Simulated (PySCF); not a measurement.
# 4-methyl-1,3-dithiane (C₅H₁₀S₂): a tour of settings

Which settings matter for 4-methyl-1,3-dithiane (C₅H₁₀S₂) (`C[C@H]1CCSCS1`), and how do bad ones show?

Computed with PySCF 2.14.0, with density-fitted response routines of our own, on a single molecule in the gas phase. Atoms count from 0, in the outputs and in this text.

### 1 The starting structure

17 atoms, charge 0, multiplicity 1; geometry from: GFN2-xTB.

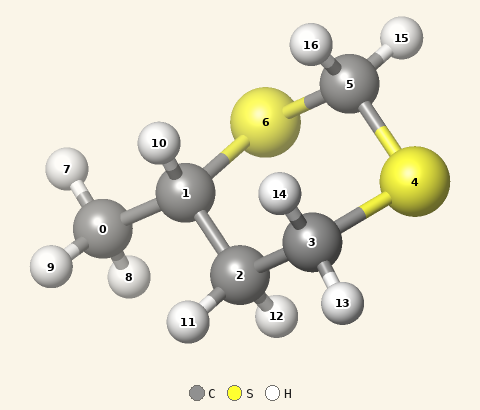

As it starts; carbon grey, sulfur yellow, hydrogen white, atoms numbered.

### 2 NMR shieldings: PBE0/pcSseg-1

What the job is given:

```
{"job": {"kind": "nmr", "xc": "PBE0", "basis": "pcSseg-1"}, "charge": 0, "multiplicity": 1}
C     -1.835802     1.341650    -0.162616
C     -0.560241     0.587206     0.174431
C     -0.612869    -0.857449    -0.311826
C      0.534210    -1.713253     0.204853
S      2.133057    -1.261701    -0.545717
C      2.189257     0.450903     0.042337
S      0.847426     1.481730    -0.605318
H     -1.758290     2.377570     0.158121
H     -2.007670     1.326833    -1.236294
H     -2.686618     0.881857     0.336391
H     -0.380032     0.616591     1.254793
H     -1.552249    -1.300834     0.032180
H     -0.611300    -0.869338    -1.404216
H      0.384963    -2.759435    -0.057384
H      0.636580    -1.627689     1.288893
H      3.122077     0.882481    -0.309916
H      2.150501     0.454908     1.131376
```

With the program's defaults for keys left out, this is: GIAO PBE0/pcSseg-1 NMR shielding, non-relativistic, gas phase.

Started as:

```console
$ OMP_NUM_THREADS=1 python probes_run.py task.json out
```

The driver reads the jobs from task.json and runs them one after another.

What it wrote:

```text
coarse grid: 14880 points
cycle   1  E = -992.2811879453  dE =  7.448e-01  |g| = 3.166e-01  |ddm| = 3.772e+00
cycle   2  E = -992.2868172196  dE = -5.629e-03  |g| = 3.059e-01  |ddm| = 7.074e-01
cycle   3  E = -992.3106156706  dE = -2.380e-02  |g| = 4.708e-02  |ddm| = 3.324e-01
cycle   4  E = -992.3110446400  dE = -4.290e-04  |g| = 2.546e-02  |ddm| = 8.874e-02
cycle   5  E = -992.3112149567  dE = -1.703e-04  |g| = 5.538e-03  |ddm| = 3.214e-02
cycle   6  E = -992.3112225538  dE = -7.597e-06  |g| = 1.311e-03  |ddm| = 7.758e-03
final grid: 133256 points
cycle   7  E = -992.3604592297  dE = -4.719e-05  |g| = 1.127e-02  |ddm| = 3.731e-02
cycle   8  E = -992.3604352866  dE =  2.394e-05  |g| = 1.486e-02  |ddm| = 2.327e-02
cycle   9  E = -992.3604901942  dE = -5.491e-05  |g| = 1.203e-03  |ddm| = 1.468e-02
cycle  10  E = -992.3604905572  dE = -3.631e-07  |g| = 2.147e-04  |ddm| = 1.573e-03
cycle  11  E = -992.3604905674  dE = -1.020e-08  |g| = 6.334e-05  |ddm| = 2.248e-04
cycle  12  E = -992.3604905684  dE = -1.020e-09  |g| = 1.027e-05  |ddm| = 7.958e-05
cycle  13  E = -992.3604905684  dE = -2.024e-11  |g| = 3.485e-06  |ddm| = 1.765e-05
converged SCF energy = -992.3604905684

GIAO shielding tensors (ppm)
atom      isotropic    diamagn.    paramagn.     s11        s22        s33       span
  0 C      163.149     245.332     -82.183    141.182    158.648    189.618     48.436
  1 C      138.256     249.093    -110.838    129.462    135.858    149.446     19.984
  2 C      146.645     248.013    -101.369    131.033    147.184    161.717     30.684
  3 C      147.553     247.438     -99.886    140.313    146.383    155.962     15.649
  4 S      473.474    1054.263    -580.789    304.668    541.594    574.158    269.490
  5 C      140.410     251.534    -111.125    118.155    147.311    155.762     37.607
  6 S      423.360    1056.131    -632.771    253.162    476.178    540.740    287.578
  7 H       30.377      28.691       1.686     25.498     28.154     37.481     11.983
  8 H       30.594      29.184       1.410     26.515     28.756     36.510      9.995
  9 H       30.458      28.881       1.577     25.961     27.680     37.734     11.773
 10 H       29.184      32.456      -3.272     26.357     27.670     33.524      7.168
 11 H       29.708      31.346      -1.638     24.545     29.303     35.276     10.731
 12 H       30.093      30.444      -0.350     27.254     28.889     34.136      6.882
 13 H       28.935      28.984      -0.049     23.058     27.146     36.601     13.542
 14 H       28.981      30.117      -1.136     24.082     28.153     34.708     10.626
 15 H       28.167      29.300      -1.133     22.088     26.687     35.727     13.639
 16 H       27.572      30.194      -2.623     20.732     27.859     34.124     13.392
```

Wall time 28 s (1 thread of Intel Xeon Platinum 8488C, shared host); peak memory 0.76 GiB.

Shifts follow as δ = σ(reference) − σ, with reference shieldings (ppm) from runs at the same level and on the same kind of geometry: ¹H TMS 31.72, ¹³C TMS 186.9, ³³S CS2 504. The references are single molecules in the gas phase. Atoms listed in one row are averaged.

| atoms | environment | σ (ppm) | δ (ppm) | δ scaled to CDCl3 |
| --- | --- | --- | --- | --- |
| C1 | sp3 CH bonded to S | 138.3 | 48.7 | 41.2 |
| C5 | sp3 CH2 bonded to 2 S | 140.4 | 46.5 | 34.7 |
| C2 | sp3 CH2 in a ring | 146.6 | 40.3 | 37.4 |
| C3 | sp3 CH2 bonded to S | 147.6 | 39.4 | 32.1 |
| C0 | methyl carbon | 163.1 | 23.8 | 21.3 |
| H16 | hydrogen on an sp3 CH2 bonded to 2 S | 27.57 | 4.15 | 4.01 |
| H15 | hydrogen on an sp3 CH2 bonded to 2 S | 28.17 | 3.55 | 3.45 |
| H13 | hydrogen on an sp3 CH2 bonded to S | 28.94 | 2.78 | 2.73 |
| H14 | hydrogen on an sp3 CH2 bonded to S | 28.98 | 2.74 | 2.68 |
| H10 | hydrogen on an sp3 CH bonded to S | 29.18 | 2.53 | 2.49 |
| H11 | hydrogen on an sp3 CH2 in a ring | 29.71 | 2.01 | 2.00 |
| H12 | hydrogen on an sp3 CH2 in a ring | 30.09 | 1.62 | 1.64 |
| H7, H8, H9 | hydrogen on a methyl carbon | 30.48 | 1.24 | 1.27 |
| S6 | sulfide sulfur | 423 | 80 | – |
| S4 | sulfide sulfur | 473 | 30 | – |

The scaled column applies a straight-line fit of computed shieldings to shifts measured in CDCl3, with any fitted terms for Cl, Br or S neighbours (root-mean-square error 0.16 ppm for H, 1.9 ppm for C).

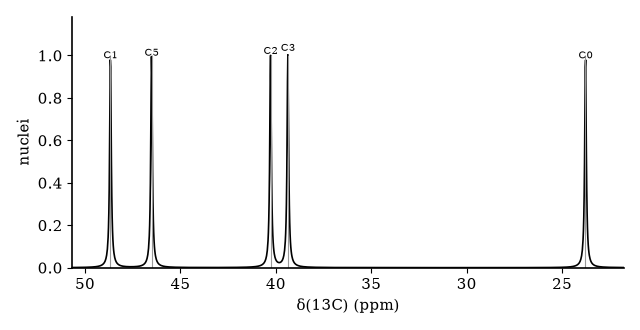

¹³C lines at the computed shifts, without couplings. Lines are broadened to a width of 0.10 ppm (Lorentzian).

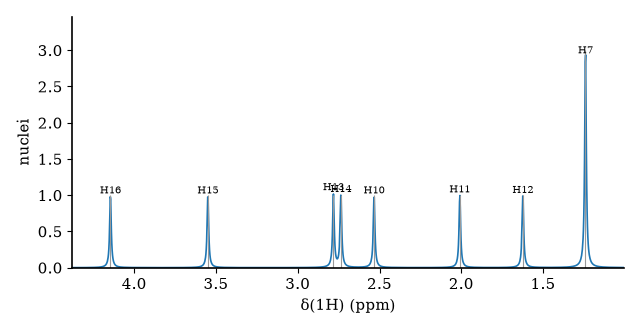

¹H lines at the computed shifts, without couplings. Lines are broadened to a width of 0.01 ppm (Lorentzian).

Charges from the same density, by scheme (e):

| atoms | Mulliken | IAO | Hirshfeld | ESP fit |
| --- | --- | --- | --- | --- |
| C0 | -0.19 | -0.42 | -0.12 | -0.66 |
| C1 | -0.44 | -0.17 | -0.02 | 0.06 |
| C2 | -0.16 | -0.26 | -0.08 | 0.12 |
| C3 | -0.31 | -0.34 | -0.07 | -0.36 |
| S4 | 0.01 | 0.08 | -0.02 | -0.15 |
| C5 | -0.41 | -0.44 | -0.09 | -0.38 |
| S6 | 0.04 | 0.06 | -0.01 | -0.18 |

Mulliken charges:

C0 -0.19; C1 -0.44; C2 -0.16; C3 -0.31; S4 0.01; C5 -0.41; S6 0.04; H7 0.13; H8 0.12; H9 0.12; H10 0.15; H11 0.13; H12 0.14; H13 0.16; H14 0.14; H15 0.19; H16 0.17

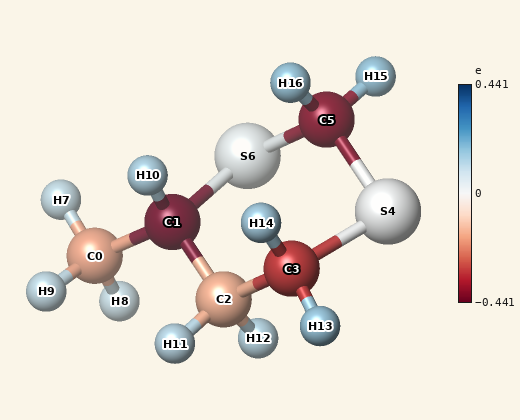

Mulliken charges, as colours on the atoms.

Mayer bond orders: C0–C1 1.04, C1–C2 0.97, C2–C3 1.02, C3–S4 1.01, S4–C5 0.98, C5–S6 0.98, S6–C1 1.00.

Ring of atoms C1, C2, C3, S4, C5, S6: NICS(0) -2.7, NICS(1) -1.9, NICS(1)zz 4.3 ppm (means of both faces). The ring holds saturated atoms, so no π current runs round it: these values come from its σ bonds, any local π bonds and neighbouring rings, and say nothing of aromaticity.

### 3 Excited states and response: PBE0/def2-SVPD

Settings changed since step 2:

```diff
@@ -1,2 +1,2 @@
-{"job": {"kind": "nmr", "xc": "PBE0", "basis": "pcSseg-1"}, "charge": 0, "multiplicity": 1}
+{"job": {"kind": "uv", "xc": "PBE0", "basis": "def2-SVPD", "nstates": 6, "ntriplets": 2}, "charge": 0, "multiplicity": 1}
 C     -1.835802     1.341650    -0.162616
```

Level: TDDFT PBE0/def2-SVPD, vertical, gas phase, core orbitals frozen in the response.

What it wrote:

```text
coarse grid: 14880 points
cycle   1  E = -991.9255249255  dE =  6.835e-01  |g| = 2.987e-01  |ddm| = 5.772e+00
cycle   2  E = -991.9299759928  dE = -4.451e-03  |g| = 2.964e-01  |ddm| = 1.159e+00
cycle   3  E = -991.9533224061  dE = -2.335e-02  |g| = 4.446e-02  |ddm| = 5.413e-01
cycle   4  E = -991.9537159804  dE = -3.936e-04  |g| = 2.537e-02  |ddm| = 1.452e-01
cycle   5  E = -991.9538939248  dE = -1.779e-04  |g| = 5.933e-03  |ddm| = 5.269e-02
cycle   6  E = -991.9539032510  dE = -9.326e-06  |g| = 9.532e-04  |ddm| = 1.563e-02
final grid: 133256 points
cycle   7  E = -992.0567609515  dE = -5.629e-05  |g| = 1.081e-02  |ddm| = 1.619e-01
cycle   8  E = -992.0567386415  dE =  2.231e-05  |g| = 1.413e-02  |ddm| = 3.945e-02
cycle   9  E = -992.0567907384  dE = -5.210e-05  |g| = 1.370e-03  |ddm| = 2.275e-02
cycle  10  E = -992.0567912539  dE = -5.155e-07  |g| = 2.219e-04  |ddm| = 4.139e-03
cycle  11  E = -992.0567912653  dE = -1.141e-08  |g| = 7.379e-05  |ddm| = 6.174e-04
cycle  12  E = -992.0567912668  dE = -1.477e-09  |g| = 1.209e-05  |ddm| = 2.074e-04
cycle  13  E = -992.0567912668  dE = -3.934e-11  |g| = 3.096e-06  |ddm| = 3.908e-05
converged SCF energy = -992.0567912668

Static polarisability (au): isotropic 99.029, principal 80.324 101.853 114.910

Singlet excitations
state   eV       nm        f      main configurations
  1   5.0384    246.1   0.00677   H->L 0.92
  2   5.4110    229.1   0.00081   H-1->L 0.66, H->L+2 0.23
  3   5.8128    213.3   0.04247   H->L+1 0.91
  4   5.9257    209.2   0.00210   H->L+2 0.68, H-1->L 0.25
  5   6.0392    205.3   0.01659   H->L+3 0.81, H->L+4 0.11
  6   6.1757    200.8   0.02589   H->L+4 0.65, H-1->L+1 0.14, H->L+3 0.10

Triplet excitations (Tamm-Dancoff, eV): 4.5505 4.9521
```

Wall time 39 s (1 thread of Intel Xeon Platinum 8488C, shared host); peak memory 0.89 GiB.

The orbitals next to the gap, with their largest atomic shares:

| orbital | eV | atoms |
| --- | --- | --- |
| HOMO−3 | -8.85 | S4 45 %, C3 15 %, C5 11 % |
| HOMO−2 | -8.70 | S6 42 %, C1 17 %, C5 9 % |
| HOMO−1 | -6.75 | S4 34 %, S6 34 %, C5 12 % |
| HOMO | -6.21 | S6 40 %, S4 40 %, C5 5 % |
| LUMO | 0.19 | S6 32 %, S4 32 %, C5 10 % |
| LUMO+1 | 0.61 | S4 16 %, S6 14 %, H14 9 % |
| LUMO+2 | 0.79 | S4 25 %, S6 24 %, H13 7 % |

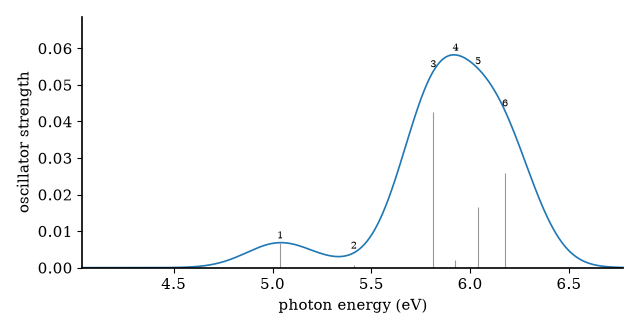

Absorption spectrum from the 6 singlet states computed; above the last one it falls off for lack of states. Lines are broadened to a width of 0.40 eV (Gaussian).

Further results of this job:

| property | computed |
| --- | --- |
| dipole moment (D) | 2.44 |
| polarisability (Å³) | 14.67 |
| HOMO–LUMO gap (eV) | 6.40 |
| −ε(HOMO) (eV) | 6.21 |

[end of part 1 of 2]
